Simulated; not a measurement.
A series of calculations on BSiH$_{7}$O$_{2}$

Part 1: Relaxation

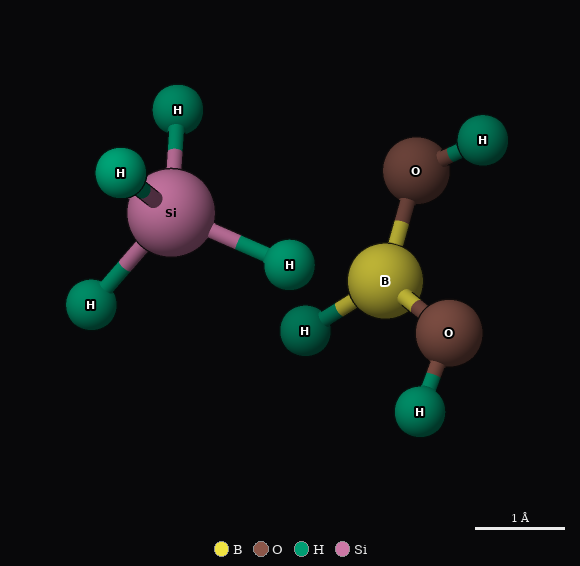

This is the input geometry for a relaxation of BSiH₇O₂. The picture is a ball-and-stick view, seen at a tilt.

The run was meant to prepare an end point of a later path (reaction) calculation, from a guessed geometry; whether the relaxed structure still is that end point isn't judged here.

These are results of RKS B3LYP-D4/6-31G* in the program, not measurements.

Input file:
```yaml
crystal:
  periodic: [false, false, false]
  atoms:
    - { symbol: B, position_ang: [-0.139773, -0.34224, -0.04305] }
    - { symbol: O, position_ang: [-0.052148, -0.925279, 1.214456] }
    - { symbol: H, position_ang: [-0.884318, -0.853084, 1.70064] }
    - { symbol: O, position_ang: [0.943003, -0.375157, -0.860568] }
    - { symbol: H, position_ang: [1.688408, -0.822929, -0.427792] }
    - { symbol: H, position_ang: [-1.145189, 0.166269, -0.44647] }
    - { symbol: Si, position_ang: [0.189152, 2.581785, 1.113581] }
    - { symbol: H, position_ang: [0.767676, 3.567968, 2.070925] }
    - { symbol: H, position_ang: [0.938173, 2.645974, -0.166716] }
    - { symbol: H, position_ang: [-1.237207, 2.931445, 0.864767] }
    - { symbol: H, position_ang: [0.256022, 1.228048, 1.683027] }
basis:
  gaussian: { orbitals: "6-31G*" }
hamiltonian:
  xc: b3lyp
  dispersion: d4
relax:
  f_tol: 0.03
  max_steps: 50
output:
  orbitals: {}
```

Launched with:
```bash
dft run input.yaml --threads 2 --pin off --max-ram 3072MiB --backend cpu --events-out ev --progress --plain --runs-dir out
```

Predict the outcome.

The atom that moves furthest after the best rigid fit is H3 (1.34 Å). By element the largest moves are H 1.34 Å, O 0.75 Å, Si 0.50 Å, B 0.50 Å. Some distances before and after: B1–O2 1.389 → 1.367 Å, Si7–H11 1.470 → 1.486 Å, Si7–H10 1.490 → 1.483 Å, B1–O4 1.357 → 1.363 Å. After 22 accepted moves (25 points after the start) the energy has fallen by 0.250 eV. Largest force component: 0.72 eV/Å at the start, 0.026 eV/Å at the end. The line search rejected the trial steps at points 3, 17, 24 of the run, counted from 0. The forces were under the threshold at step 7 (counted from 0), but the run went on from there.

Step by step:

```
step  E − E(0), eV  largest force component, eV/Å      note
   0        0.0000                         0.7249          
   1       -0.1393                         0.4393          
   2       -0.1799                         0.2812          
   3       -0.1772                         0.5285  rejected
   4       -0.1897                         0.1473          
   5       -0.1920                         0.1097          
   6       -0.1934                         0.0607          
   7       -0.1939                         0.0143          
   8       -0.1946                         0.0520          
   9       -0.1955                         0.3436          
  10       -0.1977                         0.2120          
  11       -0.2042                         0.2366          
  12       -0.2088                         0.4978          
  13       -0.2220                         0.3431          
  14       -0.2357                         0.3126          
  15       -0.2453                         0.2221          
  16       -0.2473                         0.0836          
  17       -0.2472                         0.0794  rejected
  18       -0.2478                         0.0162          
  19       -0.2482                         0.0226          
  20       -0.2486                         0.0625          
  21       -0.2490                         0.1027          
  22       -0.2491                         0.1252          
  23       -0.2498                         0.0819          
  24       -0.2497                         0.0739  rejected
  25       -0.2503                         0.0255
```

The structure at the end:

```xyz
11

B    -0.4966   -0.6884    0.0241
O    -0.1370   -1.6263    0.9518
H    -0.8974   -2.1236    1.2815
O     0.4673    0.0993   -0.5310
H     1.3435   -0.1230   -0.1749
H    -1.6276   -0.5253   -0.3301
Si    0.5311    2.9500    1.0869
H     0.6263    4.2121    1.8710
H     1.6330    2.9221    0.0924
H    -0.7864    2.9014    0.4074
H     0.6677    1.8045    2.0238
```

After the run, drawn alike:

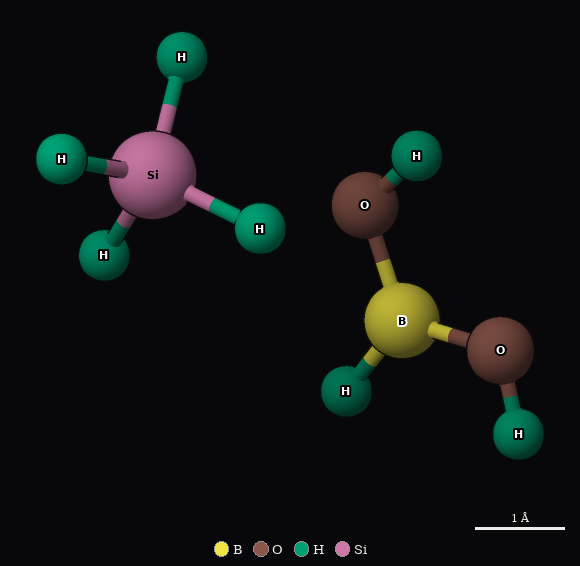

Limits of the set-up: the start holds two separate molecules, 2.2 Å apart at their closest, whose relative position is a soft coordinate.

Part 2: Relaxation

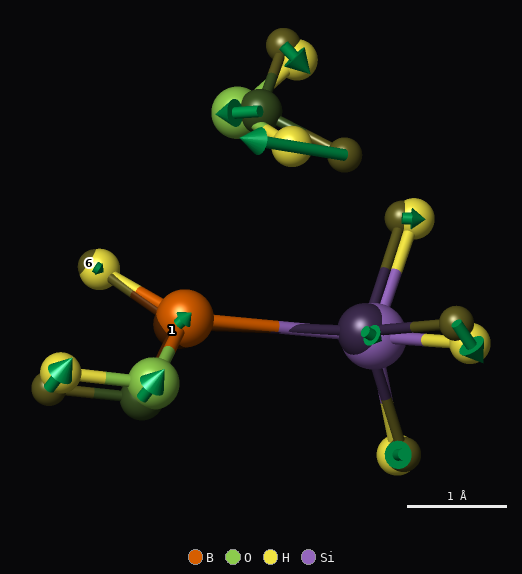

This is a relaxation of BSiH7O2. The starting structure is drawn faded, the final one solid; green arrows show the displacements, 2 times their true length. The two geometries are superimposed by the best rigid fit.

A ball-and-stick model, seen at a tilt.

The run was meant to prepare an end point of a later path (reaction) calculation, from a guessed geometry; whether the relaxed structure still is that end point isn't judged here.

The calculation used RKS B3LYP-D4/6-31G* in the program. Set-up: no spin polarisation; force threshold 0.03 eV/Å; at most 50 steps.

Atoms of which element are displaced furthest, and by how much?

Hydrogen: up to 0.65 Å, against 0.27 Å for oxygen.

What did the optimiser do to the structure, and how much energy did it gain?

Over 12 geometry steps the energy falls by 0.083 eV. The largest force component goes from 0.84 to 0.012 eV/Å. The largest move after the best rigid fit is that of an H atom, 0.65 Å. By element the largest moves are H 0.65 Å, O 0.27 Å, Si 0.13 Å, B 0.10 Å. Among the contacts that change: B–Si 1.976 → 2.030 Å, H–O 0.988 → 0.971 Å, B–O 1.362 → 1.368 Å, H–Si 1.501 → 1.497 Å. The run took 23 s on 2 threads of Arm Neoverse V2 (shared host), peak memory 0.15 GiB.

Part 3: Path

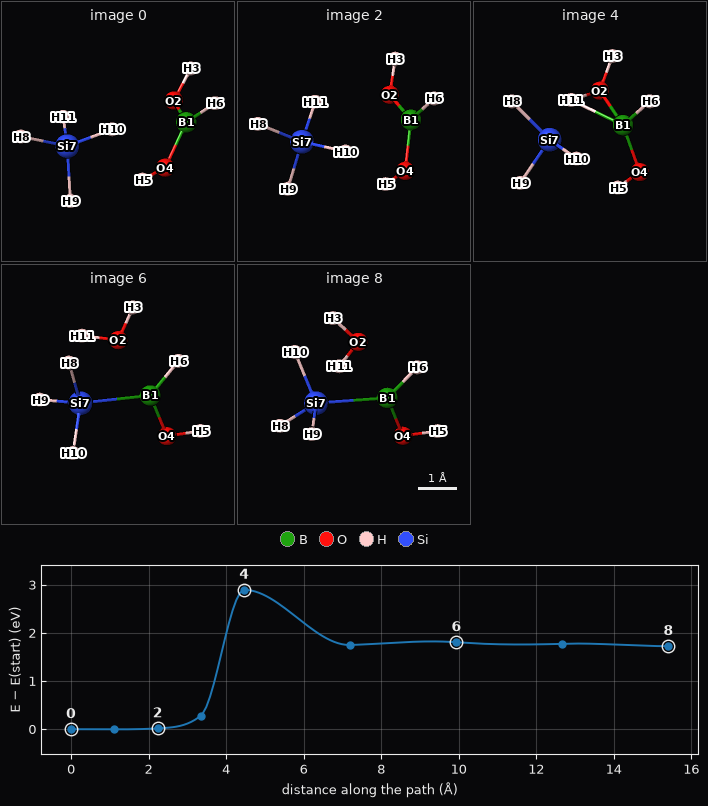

A search for the minimum-energy path of BSiH₇O₂, made up at the start of BH₃O₂ and SiH$_{4}$ by the nudged elastic band. Images are numbered from 0 (start) to 8 (end). A ball-and-stick model, seen from a free direction.

Theory: RKS B3LYP-D4/6-31G*. Run with 7 movable images; climbing image; force threshold 0.05 eV/Å; iteration limit 60; starting path through a guess of the saddle point.

> What happens along the path, and what is the barrier?

The path has more than one stage, and so few images may leave a stage unresolved. Breaking: B1–O2 (1.37 → 1.61 at the top → 2.38 Å), Si7–H11 (1.49 → 1.93 at the top → 3.19 Å). Forming: B1–Si7 (3.93 → 2.32 at the top → 2.03 Å), O2–H11 (3.68 → 1.18 at the top → 0.97 Å). The energy climbs by 2.90 eV to image 4 and then falls by 1.17 eV, so the end point sits at +1.73 eV. The band converged in 60 iterations. The largest component of the band force went from 10 to 0.039 eV/Å. The climbing image converged on the top of the path. Its vibrational analysis gives one imaginary mode (1363i cm⁻¹), as a transition state must have.

Limits of the set-up: the start holds two separate molecules, 3.0 Å apart at their closest, whose relative position is a soft coordinate.

Cost: 10 min on 2 threads of Arm Neoverse V2 (shared host), peak memory 0.16 GiB.
